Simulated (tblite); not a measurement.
# Frequency calculation, with input and output: C3H8BNS

The run: frequency calculation of C3H8BNS, SMILES C=C(BN)SC. Method and program: GFN2-xTB harmonic vibrations, gas phase (tblite 0.8.0).

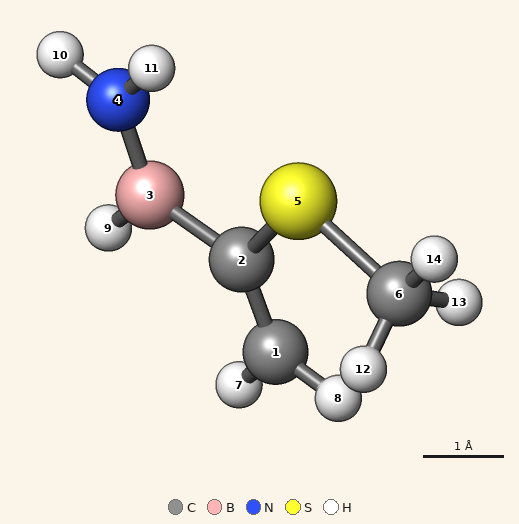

Figure 1. The structure (ball-and-stick view, seen at a tilt; atoms are numbered from 1 in the order of the input). Bond lengths as drawn: B–C 1.57 Å, B–H 1.17 Å, B–N 1.38 Å, C–C 1.33 Å, C–H 1.08 to 1.09 Å, C–S 1.78 to 1.82 Å and H–N 1.01 Å.

The input:
```
{"job": {"kind": "ir", "xc": "GFN2-xTB", "basis": "xTB"}, "charge": 0, "multiplicity": 1}
C      0.105958    -1.548966    -0.074431
C     -0.346851    -0.337290     0.245699
B     -1.874581    -0.022955     0.430657
N     -2.287836     1.249472     0.758925
S      0.755535     1.038981     0.488929
C      2.419530     0.362853     0.226088
H     -0.592689    -2.357020    -0.211652
H      1.144125    -1.802836    -0.213790
H     -2.666261    -0.874327     0.285870
H     -3.248354     1.516677     0.890686
H     -1.643265     2.012886     0.890602
H      2.620931    -0.418971     0.953268
H      2.510919    -0.012405    -0.789386
H      3.102161     1.193427     0.376394
```

The first line tells a small driver script what to run in tblite; the rest is the geometry in Å.

Machine: 1 CPU thread, shared host.

Run as:
```bash
OMP_NUM_THREADS=1 python <driver script> task.json out
```

Log:
```
mode    cm-1     km/mol
  1      43.5     11.47
  2      70.4      0.70
  3     165.0      3.66
  4     215.7      0.07
  5     252.5      0.45
  6     332.0      0.30
  7     378.8      0.86
  8     434.6      4.95
  9     589.0      2.91
 10     604.0      6.67
 11     639.3    161.73
 12     664.3     51.14
 13     728.3     13.60
 14     812.1     23.51
 15     818.4     20.06
 16     861.3     31.69
 17     914.7     14.01
 18     933.1      1.66
 19     946.4      7.65
 20    1073.4     78.79
 21    1125.3     33.18
 22    1307.2      1.65
 23    1371.8    116.03
 24    1410.1     14.58
 25    1454.7      3.96
 26    1460.3     11.15
 27    1537.0    143.48
 28    1624.3     41.53
 29    2623.8    166.53
 30    3020.7      4.62
 31    3026.3     10.54
 32    3055.2      4.77
 33    3095.5     21.82
 34    3111.6     40.74
 35    3473.3      3.30
 36    3519.3      0.66
```

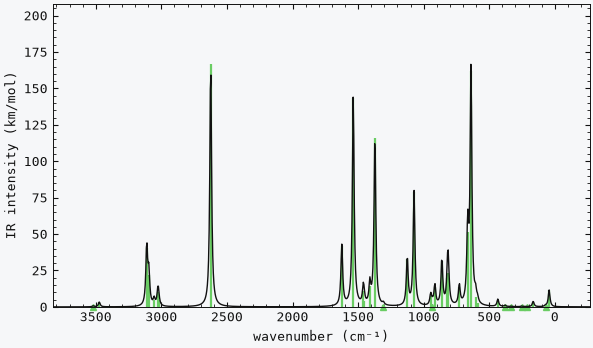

Figure 2. Harmonic infrared spectrum, unscaled: sticks (degenerate modes added up, dark ones marked on the axis) with a Lorentzian envelope of 16 cm⁻¹ full width, scaled to the tallest stick. 36 modes from 44 to 3519 cm⁻¹, none imaginary. The strongest line is at 2624 cm⁻¹ (167 km/mol).

Summary:

| quantity | value |
| --- | --- |
| outcome | converged |
| total energy | −486.7703 eV |
| zero-point energy | 68.1800 kcal/mol |
| peak memory | 0.18 GiB |

Cost: the GFN2-xTB harmonic vibrations run behind this (14 atoms in its input) took 0.27 s on one thread of Arm Neoverse V2. The machine was shared with other jobs.
